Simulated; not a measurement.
**C$_{6}$H$_{14}$Cl$_{2}$O$_{2}$Sn (SMILES CC(C)[O][Sn]([Cl])([Cl])[O]C(C)C): density, localisation and related maps**

The calculation's input:

```
crystal:
  periodic: [false, false, false]
  atoms:
    - {symbol: C, position_ang: [-2.310770, -0.662328, -2.693340]}
    - {symbol: C, position_ang: [-1.913398, 0.051091, -1.419521]}
    - {symbol: C, position_ang: [-2.233490, -0.756642, -0.178689]}
    - {symbol: O, position_ang: [-0.506388, 0.288843, -1.501400]}
    - {symbol: Sn, position_ang: [0.371345, 1.764682, -0.608048]}
    - {symbol: Cl, position_ang: [-1.174452, 2.846827, 0.730061]}
    - {symbol: Cl, position_ang: [1.227750, 3.221220, -2.153230]}
    - {symbol: O, position_ang: [1.864724, 1.169162, 0.459589]}
    - {symbol: C, position_ang: [1.674486, 0.176075, 1.473534]}
    - {symbol: C, position_ang: [2.728371, 0.424523, 2.529589]}
    - {symbol: C, position_ang: [1.768308, -1.210413, 0.870895]}
    - {symbol: H, position_ang: [-3.385066, -0.861309, -2.701513]}
    - {symbol: H, position_ang: [-2.061662, -0.056253, -3.565580]}
    - {symbol: H, position_ang: [-1.780244, -1.614270, -2.772213]}
    - {symbol: H, position_ang: [-2.452392, 1.006831, -1.367403]}
    - {symbol: H, position_ang: [-1.946731, -0.215963, 0.727079]}
    - {symbol: H, position_ang: [-1.698230, -1.709175, -0.200747]}
    - {symbol: H, position_ang: [-3.304745, -0.962968, -0.117095]}
    - {symbol: H, position_ang: [0.683858, 0.300530, 1.937526]}
    - {symbol: H, position_ang: [2.635525, -0.300227, 3.341929]}
    - {symbol: H, position_ang: [2.627891, 1.428743, 2.943799]}
    - {symbol: H, position_ang: [3.724612, 0.329815, 2.091056]}
    - {symbol: H, position_ang: [1.011687, -1.353556, 0.096199]}
    - {symbol: H, position_ang: [1.622918, -1.974703, 1.638437]}
    - {symbol: H, position_ang: [2.752993, -1.354536, 0.419787]}
basis:
  gaussian: {orbitals: def2-TZVPP}
hamiltonian: {xc: pbe0, dispersion: d4}
output: {orbitals: {seedname: orbitals}}
```

Launched as:

```sh
dft run in.yaml --threads 11 --pin off --events-out ev --progress --plain --max-ram 174080MiB --backend cuda --devices 0, --max-vram 75GiB
```

Geometry: PBE0-D4/def2-TZVP; core potentials replace the inner electrons of Sn.

Computed with RKS PBE0-D4/def2-TZVPP.

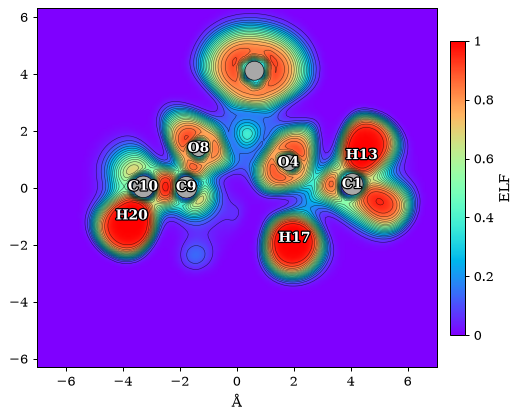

Figure 1. Electron localisation function on the plane of atoms O8, C9 and C10. Grey discs cover the atomic cores.

Read the bonding off the picture.

- The section cuts through C, O and H sites.
- C–O (1.43 Å): the ELF peaks at about 0.85 between the atoms, as expected for a shared but strongly polarised pair.
- C–C (1.51 Å): the ELF peaks at about 0.95 between the atoms: a shared electron pair.
- C–H (1.09 Å): the ELF climbs to about 1 towards the hydrogen, as it does in any bond to H: a covalent bond by its length.
- The ELF also peaks beside O4, O8 and Cl7, away from the bonds: lone-pair regions.

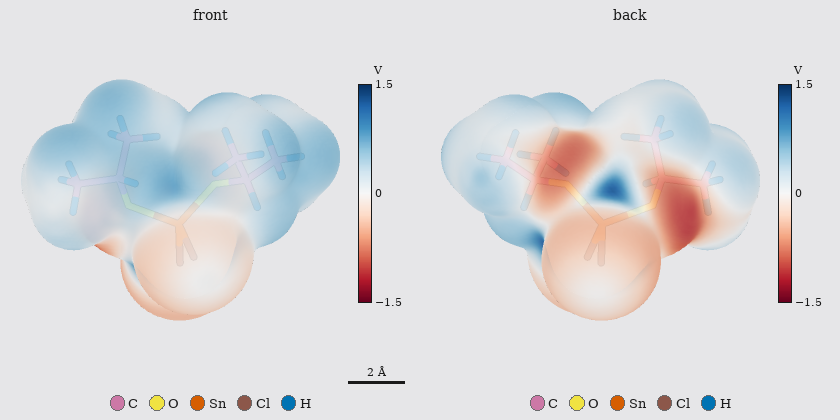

Figure 2. The electrostatic potential painted on the density surface at 0.001 e/bohr³, seen from the front and from behind; the colour scale runs from red (negative) to blue (positive).

Which sites attract a positive test charge, and which a negative one?

A positive charge is drawn to the negative regions and a negative charge to the positive ones. The most negative region (about −1.0 V) lies over O8, the most positive (about +1.1 V) over Sn5. O8 is a likely acceptor of a hydrogen bond.

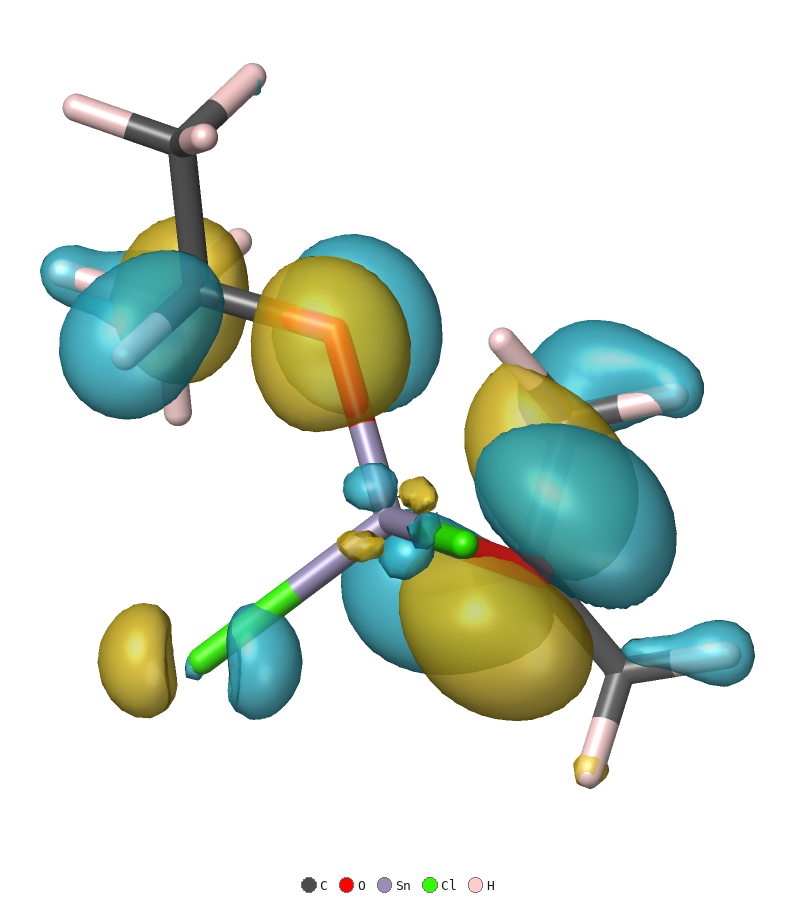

Figure 3. The HOMO−1 at ±0.08 Å⁻³ᐟ² (yellow and cyan are the two phases), seen at an oblique angle.

Describe this orbital and give its energy.

It lies mainly on O8 (about 35 %), O4 (about 15 %), C9 (about 10 %) and C11 (about 10 %). Its energy is −8.34 eV.

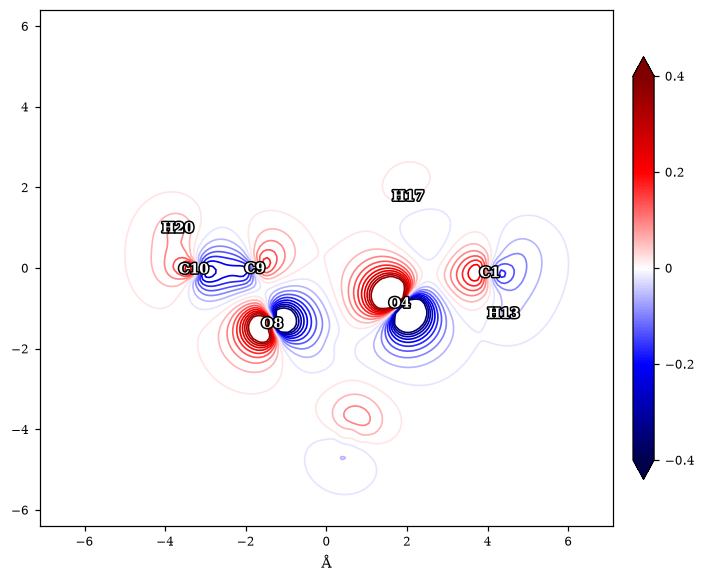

Figure 4. One frontier orbital on the plane of atoms C9, C10 and H20 (values in Å⁻³ᐟ²; the overall sign is arbitrary).

Which orbital is it: HOMO or LUMO?

The HOMO, at −8.24 eV. Its weight (Hirshfeld) is mainly on O4 (about 35 %), O8 (about 20 %), C2 (about 5 %) and C3 (about 5 %).

Cost: the PBE0-D4/def2-TZVPP single point behind this (25 atoms in its input) needed 2.7 s on one NVIDIA H100 GPU, with 11 threads of AMD EPYC 7R13. The host was shared, and the program was a development build.
